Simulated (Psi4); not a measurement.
# MP3/def2-TZVPP run of BHF2 (SMILES FBF)

What is the vertical singlet–triplet gap of BHF2 at MP3/def2-TZVPP? 

The calculation is run with Psi4 1.11.

1 further run of the same task is left out (set aside as unsound or not needed).

### 1 Starting point

BHF2: 4 atoms, total charge 0, spin state singlet. SMILES: `FBF`. Geometry: relaxed at PBE0-D4/def2-TZVP.

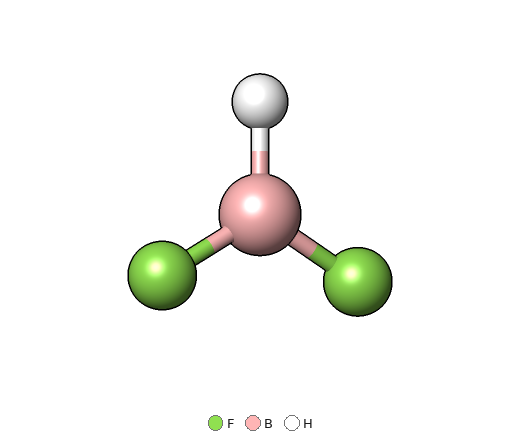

Viewed from a chosen angle; fluorine green, boron pink, hydrogen white.

### 2 A single-point energy at MP3/def2-TZVPP

Contents of bf2h.py:

```python
import psi4

psi4.set_memory(1600000000)
psi4.set_num_threads(1)
psi4.core.set_output_file('output.dat', False)

molecule = psi4.geometry("""
0 1
F      2.18131087     0.86341587    -0.68389188
B     -0.00359048    -0.05858151     0.04762110
F     -2.07000600     0.99909820    -0.82940080
H     -0.10771439    -1.80393256     1.46567158
units au
symmetry c1
""")

options = {'basis': 'def2-TZVPP', 'reference': 'rhf', 'puream': True, 'e_convergence': 1e-09, 'd_convergence': 1e-08, 'scf_type': 'pk', 'num_frozen_docc': 3, 'mp_type': 'conv'}
psi4.set_options(options)

result = psi4.energy("mp3")
print(f'mp3 energy: {result:.10f} Eh')
```

Run with:

```
$ python bf2h.py
```

output.dat:

```text
[...]
  Running in c1 symmetry.
[...]
  Nuclear repulsion =   61.888554693034997
[...]
  Multiplicity = 1
[...]
  Nalpha       = 12
  Nbeta        = 12
[...]
    Number of basis functions: 107
[...]
   @RHF iter   1:  -224.32044943557264   -9.04759e-01   3.59057e-03 DIIS/ADIIS
[...]
   @RHF iter  10:  -224.36609997566239   -1.70530e-12   5.33317e-09 DIIS
[...]
    Orbital Energies [Eh]
    ---------------------
    Doubly Occupied:
       1A    -26.320416     2A    -26.320375     3A     -7.719636
       4A     -1.653361     5A     -1.621664     6A     -0.830794
       7A     -0.768878     8A     -0.749681     9A     -0.720018
      10A     -0.666327    11A     -0.659728    12A     -0.559724
[...]
  @RHF Final Energy:  -224.36609997566239
   => Energetics <=
    Nuclear Repulsion Energy =             61.8885546930349975
    One-Electron Energy =                -435.3281044200292627
    Two-Electron Energy =                 149.0734497513318502
    Total Energy =                       -224.3660999756623937
[...]
 Multipole Moments:
 ------------------------------------------------------------------------------------
     Multipole            Electronic (a.u.)      Nuclear  (a.u.)        Total (a.u.)
 ------------------------------------------------------------------------------------
 L = 1.  Multiply by 2.5417464519 to convert [e a0] to [Debye]
 Dipole X            :          0.0466392           -0.0675938           -0.0209546
 Dipole Y            :          0.7854832           -1.1322755           -0.3467923
 Dipole Z            :         -0.6381621            0.9199550            0.2817929
 Magnitude           :                                                    0.4473379
[...]
	SCS-MP2 Total Energy (a.u.)        :  -224.94911234034618
	SOS-MP2 Total Energy (a.u.)        :  -224.94285782505585
[...]
	SOS-PI-MP2 Total Energy (a.u.)     :  -224.98722381347073
[...]
	MP2 Total Energy (a.u.)            :  -224.96162137092691
[...]
	SCS-MP3 Total Energy (a.u.)        :  -224.94943408121085
[...]
	MP3 Total Energy (a.u.)            :  -224.96290833438565
[...]
```

On the terminal:

```text
mp3 energy: -224.9629083344 Eh
```

It took 14 s on 1 thread of Intel Xeon Platinum 8488C (Sapphire Rapids), shared host; peak memory 1.4 GiB.

### 3 The triplet, same level

Contents of job.py:

```python
import psi4

psi4.set_memory('1600 MB')
psi4.set_num_threads(1)
psi4.set_output_file('bf2h.out', False)

geom = psi4.geometry("""
0 3
F      2.18131087     0.86341587    -0.68389188
B     -0.00359048    -0.05858151     0.04762110
F     -2.07000600     0.99909820    -0.82940080
H     -0.10771439    -1.80393256     1.46567158
units bohr
symmetry c1
no_reorient
no_com
""")

options = {'reference': 'uhf', 'puream': True, 'e_convergence': 1e-09, 'd_convergence': 1e-08, 'scf_type': 'pk', 'num_frozen_docc': 3, 'maxiter': 200, 'mp_type': 'conv'}
psi4.set_options(options)

energy_value = psi4.energy("mp3/def2-TZVPP")
print(f'total energy {energy_value:.8f} hartree = {energy_value * 27.211386:.5f} eV')
```

Run with:

```
$ python job.py
```

bf2h.out:

```text
[...]
  Running in c1 symmetry.
[...]
  Nuclear repulsion =   61.888554693034997
[...]
  Multiplicity = 3
[...]
  Nalpha       = 13
  Nbeta        = 11
[...]
    Number of basis functions: 107
[...]
   @UHF iter   1:  -224.00204217572207   -5.86351e-01   3.57351e-03 ADIIS/DIIS
[...]
   @UHF iter  14:  -224.06936185906000   -3.41061e-12   5.02910e-09 DIIS
[...]
   @S^2 Observed:                2.005456642E+00
[...]
    Orbital Energies [Eh]
    ---------------------
    Alpha Occupied:
       1A    -26.308741     2A    -26.308718     3A     -7.710567
       4A     -1.645045     5A     -1.614680     6A     -0.902171
       7A     -0.791121     8A     -0.758807     9A     -0.739420
      10A     -0.685103    11A     -0.666729    12A     -0.650420
      13A     -0.252129
    Alpha Virtual:
      14A      0.107612    15A      0.137405    16A      0.148172
      17A      0.200131    18A      0.230559    19A      0.417644
      20A      0.427477    21A      0.523932    22A      0.570296
      23A      0.583040    24A      0.585011    25A      0.654741
[...]
  @UHF Final Energy:  -224.06936185906000
   => Energetics <=
    Nuclear Repulsion Energy =             61.8885546930349975
    One-Electron Energy =                -435.2240247379989455
    Two-Electron Energy =                 149.2661081859039314
    Total Energy =                       -224.0693618590599954
  UHF NO Occupations:
  HONO-2 :   11  A 1.9990741
  HONO-1 :   12  A 1.0000000
[...]
 Multipole Moments:
 ------------------------------------------------------------------------------------
     Multipole            Electronic (a.u.)      Nuclear  (a.u.)        Total (a.u.)
 ------------------------------------------------------------------------------------
 L = 1.  Multiply by 2.5417464519 to convert [e a0] to [Debye]
 Dipole X            :         -0.9326579            0.8760770           -0.0565808
 Dipole Y            :        -15.6103870           14.6657865           -0.9446005
 Dipole Z            :         12.6832638          -11.9158570            0.7674067
 Magnitude           :                                                    1.2183532
[...]
	SCS-MP2 Total Energy (a.u.)        :  -224.63132650125198
	SOS-MP2 Total Energy (a.u.)        :  -224.62083999222992
[...]
	SOS-PI-MP2 Total Energy (a.u.)     :  -224.66326138708914
[...]
	MP2 Total Energy (a.u.)            :  -224.65229951929609
[...]
	SCS-MP3 Total Energy (a.u.)        :  -224.63098187175677
[...]
	MP3 Total Energy (a.u.)            :  -224.65092100131534
[...]
```

On the terminal:

```text
total energy -224.65092100 hartree = -6113.06293 eV
```

It took 29 s on 1 thread of Intel Xeon Platinum 8488C (Sapphire Rapids), shared host; peak memory 1.5 GiB.

### 4 Summary of results

Level: MP3/def2-TZVPP, 3 core orbitals frozen.

| quantity | value |
| --- | --- |
| singlet: total energy | -224.96291 Eh |
| singlet: HOMO energy (Hartree–Fock orbitals) | -15.23 eV |
| singlet: LUMO energy (Hartree–Fock orbitals) | 2.88 eV |
| singlet: HOMO–LUMO gap (Hartree–Fock orbitals) | 18.12 eV |
| singlet: correlation energy (3 core orbitals frozen) | -596.8 mEh |
| triplet: total energy | -224.65092 Eh |
| triplet: HOMO energy (Hartree–Fock orbitals) (highest over α and β) | -6.86 eV |
| triplet: LUMO energy (Hartree–Fock orbitals) (lowest over α and β) | -3.72 eV |
| triplet: correlation energy (3 core orbitals frozen) | -581.6 mEh |
| triplet: ⟨S²⟩ of the reference determinant | 2.005 |
| vertical energy of the triplet above the singlet | 8.490 eV |

What this shows: At this shape the triplet lies 8.49 eV (819 kJ/mol) above the singlet.
